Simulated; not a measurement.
# How the atoms of TiO₂ vibrate

TiO₂ in the trigonal space group P3̄m1. Drawn are three of the zone-centre modes. The arrows give direction and relative size of each atom's displacement. Modes computed with PBE by linear response (a plane-wave cutoff of 420 eV and 9 × 9 × 4 k-points).

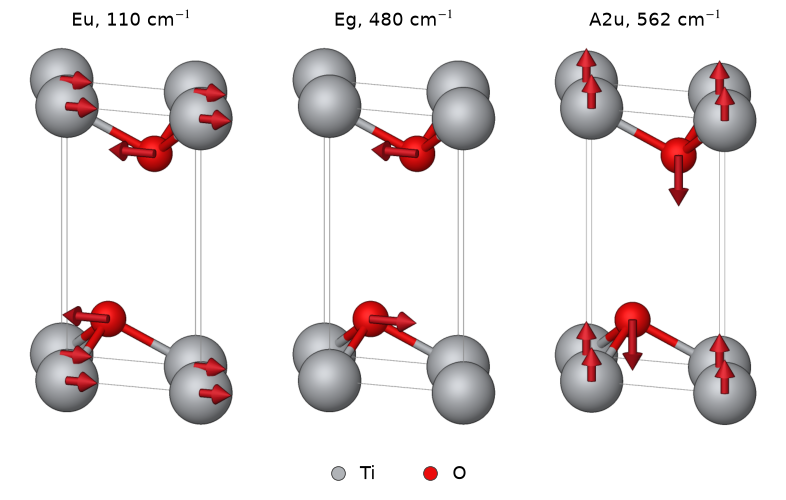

- The Eu mode at 110 cm⁻¹ is twofold, so the motion can also point elsewhere; in it O has 60 % of the kinetic energy.
- The Eg mode at 480 cm⁻¹ is twofold, so the motion can also point elsewhere; in it only O atoms move. It absorbs no infrared light.
- The A2u mode at 562 cm⁻¹: O has 60 % of the kinetic energy. It absorbs infrared light.
- For polar vibrations these are the transverse frequencies; the longitudinal partner, which the crystal's own electric field lifts, lies higher.

The structure was drawn up for calculations; no measured crystal of this kind stands behind it.

Cost of the run (DFPT phonons, PBE, TiO2, 3 atoms, k-mesh 9×9×4, cutoff 420 eV): 21 s of wall time on 4 threads of Arm Neoverse V2, shared host.
